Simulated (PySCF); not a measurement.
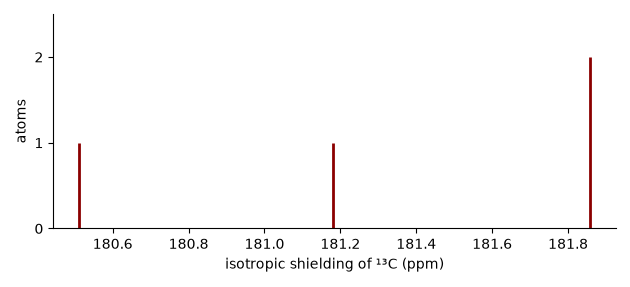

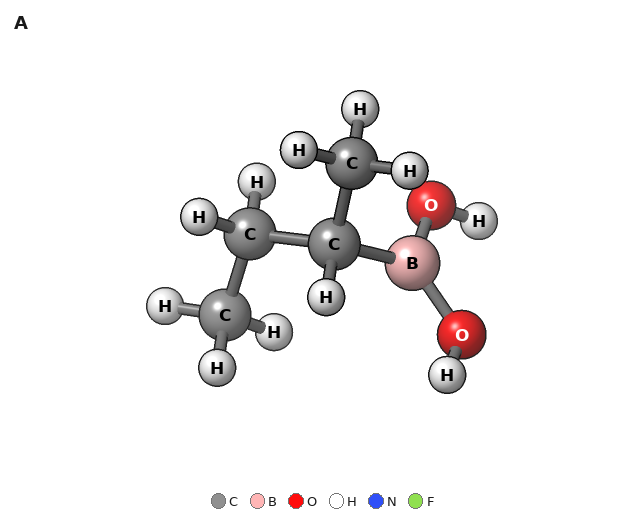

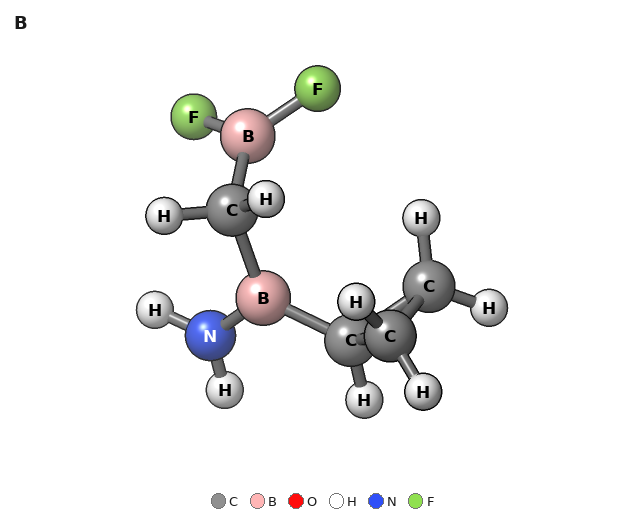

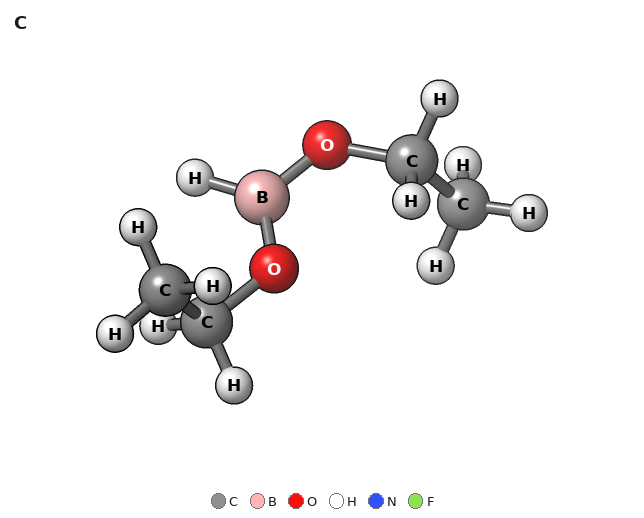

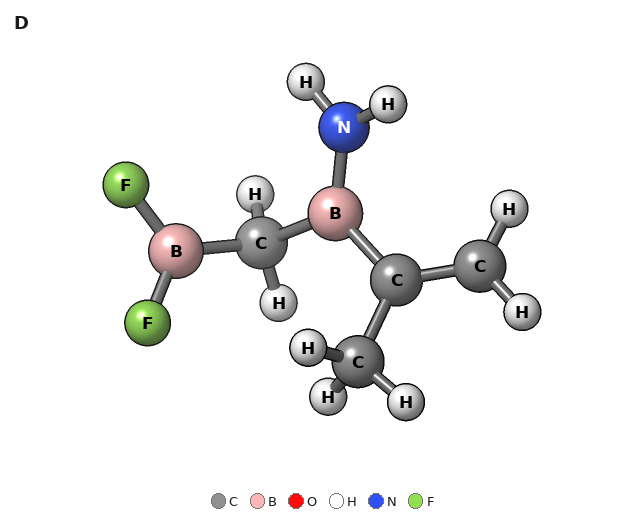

The sticks are computed shieldings of one of the molecules, for one fixed geometry (GFN2-xTB) with near-equal lines merged to their mean. Low shielding means a high chemical shift. Method: GIAO PBE0/pcSseg-1 NMR shielding, non-relativistic, gas phase (PySCF 2.14.0).

### Match the spectrum to a structure.

B, `NB(CB(F)F)C1CC1`. Its 4 C atoms give lines at 180.5, 181.2, 181.9 (2 atoms) ppm.

The geometry is semi-empirical. Around B such bond lengths and angles can be off by a tenth of an ångström or more and by several degrees, and values that hang on the shape move with them.

Timing: 4 timed runs behind this (PBE0/pcSseg-1 NMR shielding; inputs of 18 atoms) took 25 to 45 s of wall time each, on one thread of Arm Neoverse V1. The hosts were shared with other jobs.
